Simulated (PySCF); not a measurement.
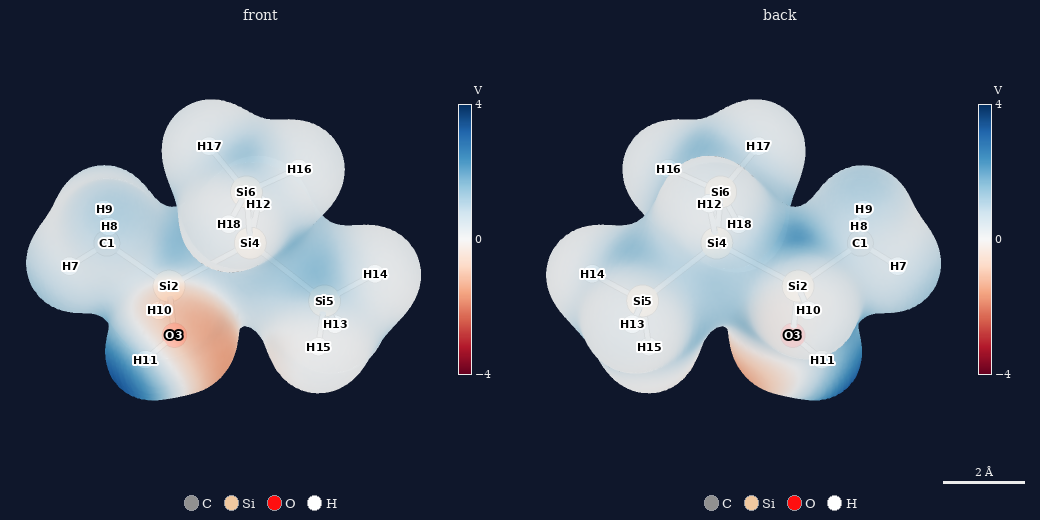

Figure. CH₁₂OSi₄. The electrostatic potential painted on the density surface at 0.004 e/bohr³, seen from the front and from behind; red is negative and blue positive.

Geometry: GFN2-xTB.

The calculation used PBE0/pcSseg-1, SCF density, gas phase, non-relativistic in PySCF 2.14.0.

Input

```
{"job": {"kind": "nmr", "xc": "PBE0", "basis": "pcSseg-1"}, "charge": 0, "multiplicity": 1}
C      2.545986    -0.692789    -0.794533
Si     1.322333     0.727233    -0.450316
O      1.415754     1.188851     1.119236
Si    -0.903732     0.084062    -0.478060
Si    -2.347033     1.712761     0.345346
Si    -1.219483    -1.999849     0.523506
H      3.580089    -0.397253    -0.631498
H      2.346328    -1.546109    -0.150935
H      2.466496    -1.035558    -1.821093
H      1.781773     1.856462    -1.281844
H      2.243727     1.425213     1.528781
H     -1.255263    -0.099302    -1.912699
H     -2.386029     2.937347    -0.461427
H     -3.736506     1.244414     0.417515
H     -1.987778     2.129140     1.702508
H     -2.631000    -2.380935     0.647266
H     -0.575830    -3.105554    -0.196094
H     -0.668589    -2.041816     1.882685
```

Launched as:

```sh
OMP_NUM_THREADS=1 python probes_run.py task.json out
```

Question: Describe the electrostatic potential map.

Answer: The most negative region (about −1.5 V) lies over O3, the most positive (about +3.2 V) over H11. O3 is a likely acceptor of a hydrogen bond.

Question: What dipole moment does the calculation give?

Answer: Its dipole moment is 2.05 D.

Cost: the PBE0/pcSseg-1 NMR shielding run behind this (18 atoms in its input) needed 43 s (wall time) on one thread of Arm Neoverse V1, with a peak memory of 0.86 GiB. The host was shared with other jobs, which can slow a run.
